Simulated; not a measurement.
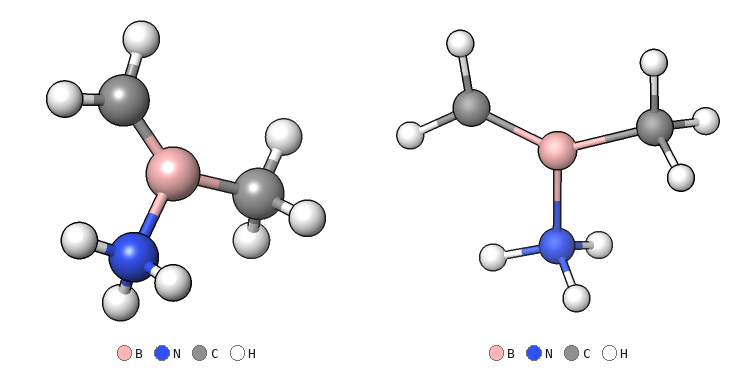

The same structure drawn twice, from different directions.

The computed structure is the end point of a PBE0-D4/def2-TZVP optimisation.

Count the atoms of each element.

Answer. C2H8BN, 12 atoms: 2 carbon, 8 hydrogen, 1 boron and 1 nitrogen.

Which point group does it belong to?

Answer. Cs.

How many bonds of each kind are drawn?

Answer. 5 C–H, 3 N–H, 2 C–B, 1 B–N. Sticks follow a distance rule.

How many atoms are distinct by symmetry?

Answer. 10: 1 B, 1 N, 1 C, 1 H, 1 C, 2 H, 1 H, 1 H, 2 H, 1 H.

The parts below concern this one geometry. Atoms keep their numbers from picture to picture.

Electronic properties

Level of theory: RKS PBE0-D4/def2-TZVPP.

Computed properties:

- HOMO energy (Kohn–Sham orbital): −4.91 eV
- LUMO energy (Kohn–Sham orbital): −0.16 eV
- HOMO–LUMO gap: 4.74 eV
- dispersion correction: −15.0 kJ/mol

Charges

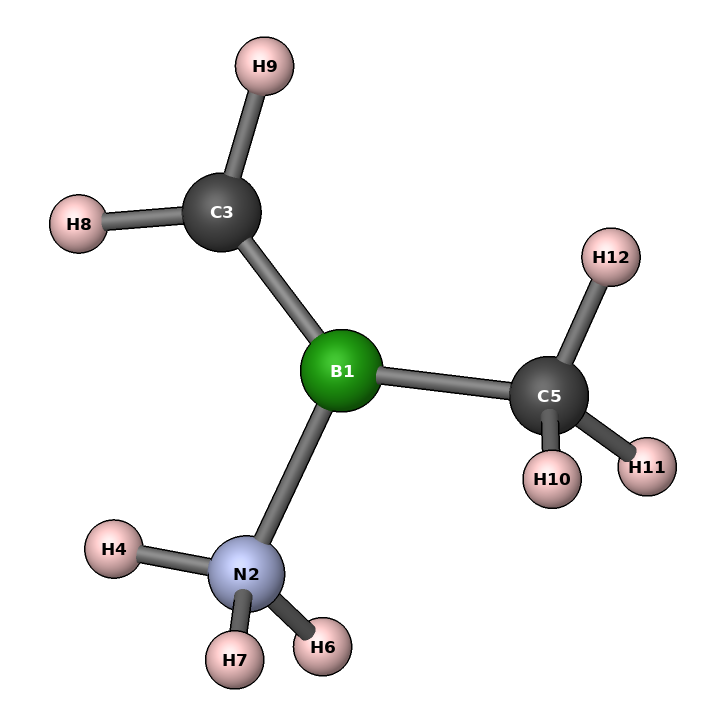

The questions are on Mulliken charges. Level of theory: RKS PBE0-D4/def2-TZVP.

Which atom carries the highest charge (most positive or least negative)?

Answer. H4 (0.29 e).

And the lowest?

Answer. C5 (−0.48 e).

List the Mulliken charges.

| atom | value (e) |
| --- | --- |
| B1 | −0.08 |
| N2 | −0.42 |
| C3 | −0.41 |
| H4 | 0.29 |
| C5 | −0.48 |
| H6 | 0.28 |
| H7 | 0.28 |
| H8 | 0.07 |
| H9 | 0.10 |
| H10 | 0.11 |
| H11 | 0.11 |
| H12 | 0.14 |

Vibrations

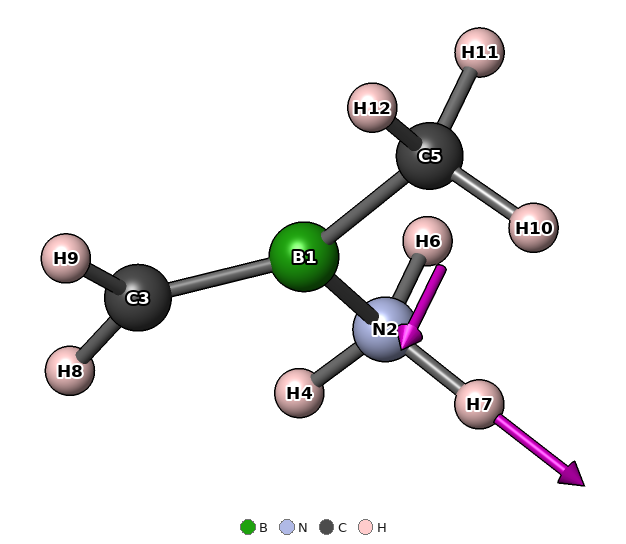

The arrows show one normal mode. Harmonic vibrations computed with RKS PBE0-D4/def2-TZVP at a stationary point of the same level.

Describe the motion.

Answer. Mostly out-of-phase stretching of 2 N–H bonds.

At what wavenumber does it lie?

Answer. 3541 cm⁻¹; it is mode 29 of 30 counted from the lowest.

Mulliken values depend strongly on the basis set and can even reverse the polarity of a bond.

Wall time of the runs with 12 atoms in the input: PBE0-D4/def2-TZVPP, 3.6 s; PBE0-D4/def2-TZVP, 47 s; PBE0-D4/def2-TZVP vibrational analysis, 4 min. They ran on 4 threads of Intel Xeon at 2.5 GHz. Launch command: `dft run in.yaml --threads 4 --pin off --events-out ev --progress --plain --max-ram 9574MiB`. This isn't a like-for-like benchmark. The hosts were shared with other jobs. The program was a development build.
